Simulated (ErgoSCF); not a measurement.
# CH3BF (SMILES C[B]F) at 5 levels

Wanted: a comparison of 5 runs (UHF/6-31G, UHF/def2-SVP, UB3LYP/6-31G*, UBLYP/pcseg-1, UPBE0/def2-SVP) of CH3BF. 

The results are computed with ErgoSCF 3.8.

1 further run of the same task is left out (it didn't finish).

### 1 The structure to begin with

The species is CH3BF (6 atoms), meant as a doublet with charge 0. SMILES: `C[B]F`. Geometry: relaxed at PBE0-D4/def2-TZVP.

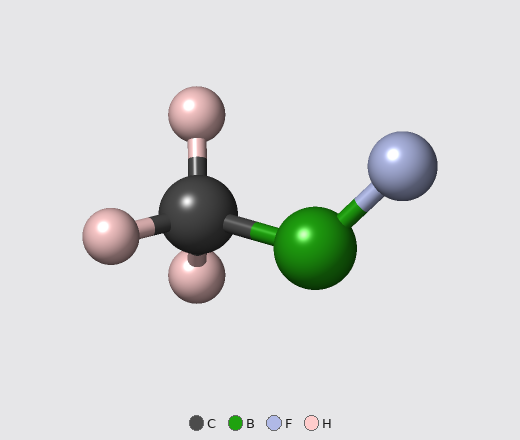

The structure, seen from a chosen angle (carbon dark grey, boron green, fluorine light blue, hydrogen pink).

### 2 A single-point energy at UHF/6-31G (run 1)

run.inp

```
set_nthreads(1)
molecule_inline Angstrom
C  -0.303700 0.310500 -0.173700
B  0.287400 -1.067600 0.235500
F  1.486600 -1.228900 0.739300
H  -1.223500 0.495700 0.389500
H  0.393200 1.138600 -0.009600
H  -0.597900 0.287900 -1.227200
EOF
basis = "6-31G"
tmpdir = "."
charge = 0
spin_polarization = 1
scf.use_diagonalization = 1
scf.output_mulliken_pop = 1
scf.max_number_of_iterations = 120
run "HF"
```

The basis set 6-31G is read from a file made from the Basis Set Exchange's data (not shown).

The run is started by

```bash
$ ergo run.inp
```

What it wrote:

```text
[...]
INSC SCF_general constructor, number of basis functions: 33
[...]
INSC Energy   1 =        -96.42618968432
[...]
INDE E_LUMO =          0.13396708643
[...]
INSC Energy  20 =       -163.68277537927  ( diff     -0.000000000003922 )
[...]
RESC CONVERGED after  20 iterations.
RESC FINAL ENERGY:       -163.68277537927
RESC FINAL <S2> =          0.75205604091
[...]
INSC SCF: dipole_moment_x [atomic units] =      -0.52240712
INSC SCF: dipole_moment_y [atomic units] =       0.36089955
INSC SCF: dipole_moment_z [atomic units] =      -0.25397181
[...]
```

Wall time 4.5 s (1 thread of Arm Neoverse V1, shared host); peak memory 0.26 GiB.

### 3 The energy at UHF/def2-SVP (run 2)

run.inp

```
set_nthreads(1)
scf.use_diagonalization = 1
tmpdir = "."
spin_polarization = 1
basis = "def2-SVP"
scf.max_number_of_iterations = 120
scf.output_mulliken_pop = 1
molecule_inline Angstrom
C  -0.303700 0.310500 -0.173700
B  0.287400 -1.067600 0.235500
F  1.486600 -1.228900 0.739300
H  -1.223500 0.495700 0.389500
H  0.393200 1.138600 -0.009600
H  -0.597900 0.287900 -1.227200
EOF
run "HF"
```

The basis set def2-SVP is read from a file made from the Basis Set Exchange's data (not shown).

The run is started by

```bash
$ ergo run.inp
```

What it wrote:

```text
[...]
INSC SCF_general constructor, number of basis functions: 57
[...]
INSC Energy   1 =        -58.20937897012
[...]
INDE E_LUMO =          0.10608359895
[...]
INSC Energy  20 =       -163.61077106265  ( diff     -0.000000000003553 )
[...]
RESC CONVERGED after  20 iterations.
RESC FINAL ENERGY:       -163.61077106265
RESC FINAL <S2> =          0.75239601929
[...]
INSC SCF: dipole_moment_x [atomic units] =      -0.34490618
INSC SCF: dipole_moment_y [atomic units] =       0.38506899
INSC SCF: dipole_moment_z [atomic units] =      -0.18590187
[...]
```

It took 17 s on 1 thread of Arm Neoverse V1, shared host; peak memory 0.26 GiB.

Runs 3 to 4 aren't shown in full; the table further down has their settings and results.

### 4 The energy at UPBE0/def2-SVP (run 5)

job.ego

```
set_nthreads(1)
scf.max_number_of_iterations = 120
basis = "def2-SVP"
scf.output_mulliken_pop = 1
spin_polarization = 1
tmpdir = "."
scf.use_diagonalization = 1
XC.radint = 1e-11
XC.sparse_mode = 0
XC.angint = 41
molecule_inline
C   -0.57390982   0.58675996  -0.32824543
B    0.54310729  -2.01747161   0.44503050
F    2.80926686  -2.32228443   1.39707452
H   -2.31207991   0.93673724   0.73604833
H    0.74304031   2.15164217  -0.01814137
H   -1.12986725   0.54405215  -2.31907190
EOF
run "PBE0"
```

The basis set def2-SVP is read from a file made from the Basis Set Exchange's data (not shown).

The run is started by

```bash
$ ergo < job.ego
```

What it wrote:

```text
[...]
INDF Weighted mixed functional:
[...]
INSC Energy   1 =        -62.98889372056
[...]
INDE E_LUMO =         -0.03315853346
[...]
INSC Energy  17 =       -164.28078778412  ( diff     -0.000000000001734 )
[...]
RESC CONVERGED after  17 iterations.
RESC FINAL ENERGY:       -164.28078778412
RESC FINAL <S2> =          0.75148397709
[...]
INSC SCF: dipole_moment_x [atomic units] =      -0.23212868
INSC SCF: dipole_moment_y [atomic units] =       0.46642691
INSC SCF: dipole_moment_z [atomic units] =      -0.15008993
[...]
```

Wall time 20 s (1 thread of Arm Neoverse V1, shared host); peak memory 0.26 GiB.

### 5 The series

| run | level | integration grid | radint | energy (Eh) | dipole moment (D) | ⟨S²⟩ | wall time |
| --- | --- | --- | --- | --- | --- | --- | --- |
| 1 | UHF/6-31G | – | – | -163.682775 | 1.74 | 0.752 | 4.5 s |
| 2 | UHF/def2-SVP | – | – | -163.610771 | 1.40 | 0.752 | 17 s |
| 3 | UB3LYP/6-31G* (spherical functions) | Turbo | 1e-11 | -164.582551 | 1.17 | 0.751 | 15 s |
| 4 | UBLYP/pcseg-1 | Turbo | 1e-11 | -164.511389 | 1.31 | 0.751 | 18 s |
| 5 | UPBE0/def2-SVP | Turbo | 1e-11 | -164.280788 | 1.38 | 0.751 | 20 s |

### 6 Results

| quantity | value |
| --- | --- |
| run 5: total energy | -164.28079 Eh |
| run 5: dipole moment | 1.38 D |
| run 5: ⟨S²⟩ | 0.751 |

**Reading.** The dipole moment (its size) runs from 1.17 D (UB3LYP/6-31G*) to 1.74 D (UHF/6-31G). The two ends differ in method and basis. Totals of different functionals can't be ranked against each other. All runs together took 75 s, the longest 20 s.
